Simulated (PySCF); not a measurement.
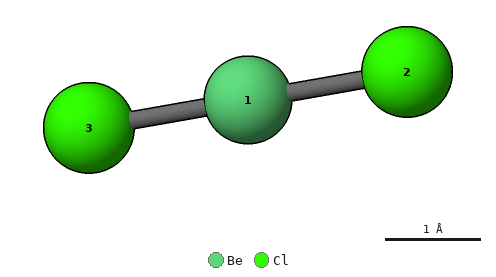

Starting structure of BeCl2. Style: ball-and-stick. Shown from a free direction.

The start comes from GFN2-xTB.

Method: PySCF, PBE0-D3(BJ)/def2-SVP geometry optimisation, gas phase.

```xyz
3

Be    0.0002    0.0001   -0.0002
Cl   -0.0164   -0.0202    1.7613
Cl    0.0162    0.0201   -1.7611
```

Where does the relaxation end?

The energy falls by 0.043 eV in 3 geometry steps. The largest force component goes from 0.99 to 0.0012 eV/Å. The largest moves after the best rigid fit, 0.046 Å, are those of Cl2 and Cl3. Be stays in place. Near-neighbour distances that change, for instance: Be1–Cl2 1.762 → 1.807 Å. The run took roughly 2.8 core-seconds on a shared host.

History of the run:

```
step  E − E(0), eV  largest force component, eV/Å
   0        0.0000                         0.9878
   1       -0.0405                         0.2367
   2       -0.0432                         0.0203
   3       -0.0432                         0.0012
```

Final geometry:

```xyz
3

Be    0.0001    0.0001    0.0000
Cl   -0.0168   -0.0207    1.8073
Cl    0.0167    0.0206   -1.8073
```
